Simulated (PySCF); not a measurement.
# C$_{4}$H$_{14}$N$_{2}$Si$_{2}$ (SMILES N[SiH2][SiH2]NC1CCC1): what the fields show

```yaml
atoms:
  - { symbol: N, position_ang: [4.0001, 0.0344, -0.8520] }
  - { symbol: Si, position_ang: [3.1779, 0.8003, 0.4571] }
  - { symbol: Si, position_ang: [1.0508, 1.3287, -0.2086] }
  - { symbol: N, position_ang: [0.0674, -0.0774, -0.1006] }
  - { symbol: C, position_ang: [-1.3282, -0.0857, -0.4062] }
  - { symbol: C, position_ang: [-1.9689, -1.4535, -0.7148] }
  - { symbol: C, position_ang: [-3.1407, -1.0947, 0.2111] }
  - { symbol: C, position_ang: [-2.3377, 0.0981, 0.7516] }
  - { symbol: H, position_ang: [3.8407, 0.3609, -1.7909] }
  - { symbol: H, position_ang: [4.9694, -0.2181, -0.7429] }
  - { symbol: H, position_ang: [3.8655, 2.0232, 0.9225] }
  - { symbol: H, position_ang: [3.3339, -0.1630, 1.5569] }
  - { symbol: H, position_ang: [0.5128, 2.4555, 0.5869] }
  - { symbol: H, position_ang: [0.8979, 1.7729, -1.6060] }
  - { symbol: H, position_ang: [0.3065, -0.7911, 0.5717] }
  - { symbol: H, position_ang: [-1.4951, 0.6393, -1.2038] }
  - { symbol: H, position_ang: [-1.3648, -2.2757, -0.3347] }
  - { symbol: H, position_ang: [-2.2137, -1.6473, -1.7563] }
  - { symbol: H, position_ang: [-3.4225, -1.8518, 0.9401] }
  - { symbol: H, position_ang: [-4.0287, -0.7879, -0.3375] }
  - { symbol: H, position_ang: [-2.8526, 1.0551, 0.7948] }
  - { symbol: H, position_ang: [-1.8806, -0.1028, 1.7195] }
```

Geometry: GFN2-xTB.

These are results of PBE0/pcSseg-1, SCF density, gas phase, non-relativistic (PySCF), not measurements.

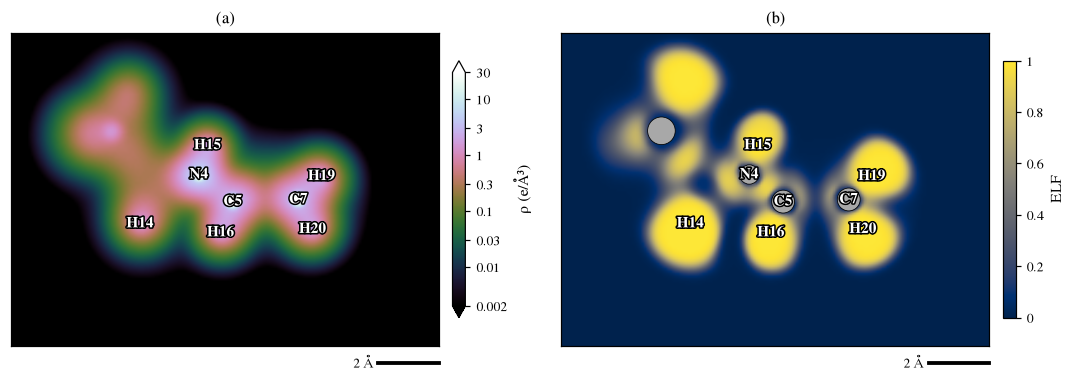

Figure 1. (a) total electron density; (b) ELF on the plane of atoms N4, C5 and H16. Grey discs cover the atomic cores in the ELF map.

Describe what can be read from this map.

Answer.
- The plane passes through N, C and H nuclei.
- C–N (1.43 Å): ρ at the midpoint is about 2 e/Å³; the ELF peaks at about 0.90 between the atoms: localised, covalent bonding.
- N–H (1.01 Å): ρ at the midpoint is about 2.8 e/Å³; the ELF climbs to about 1 towards the hydrogen, as it does in any bond to H; a covalent bond by its length.
- C–H (1.09 Å): the density is about 2 e/Å³ at the midpoint; the ELF climbs to about 1 towards the hydrogen; an ordinary covalent bond to hydrogen.

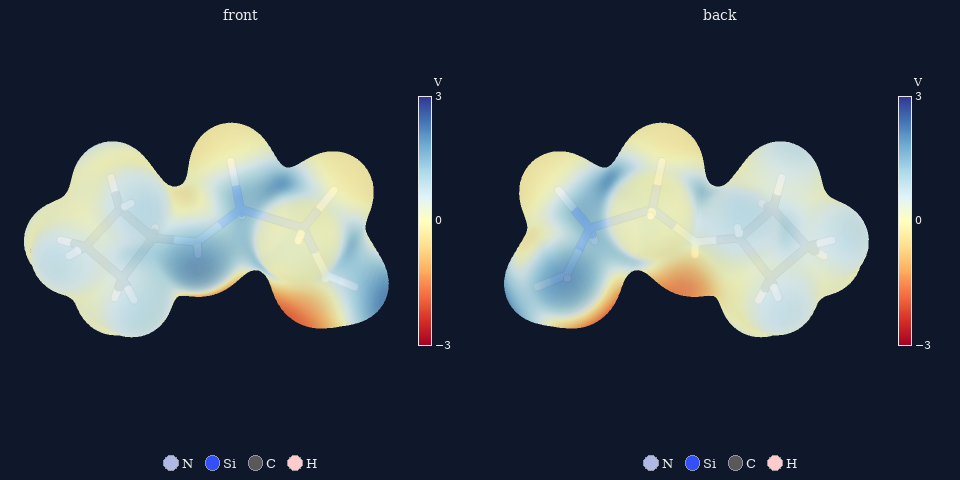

Figure 2. The molecular electrostatic potential painted on the density surface at 0.004 e/bohr³, seen from the front and from behind; red is negative and blue positive.

Where is the surface potential most negative and most positive?

Answer. The most negative region (about −1.7 V, or −39 kcal/mol for a unit charge) lies over N1, the most positive (about +2.0 V, or +46 kcal/mol for a unit charge) over H9, H10 and H15. N1 is a likely acceptor of a hydrogen bond.

What dipole moment does the calculation give?

Answer. Its dipole moment is 0.58 D.

Run time: the PBE0/pcSseg-1 NMR shielding run behind this (22 atoms in its input) took 2.2 min of wall time on one thread of Intel Xeon at 2.5 GHz, with a peak memory of 1 GiB. The host was shared with other jobs, which can slow a run.
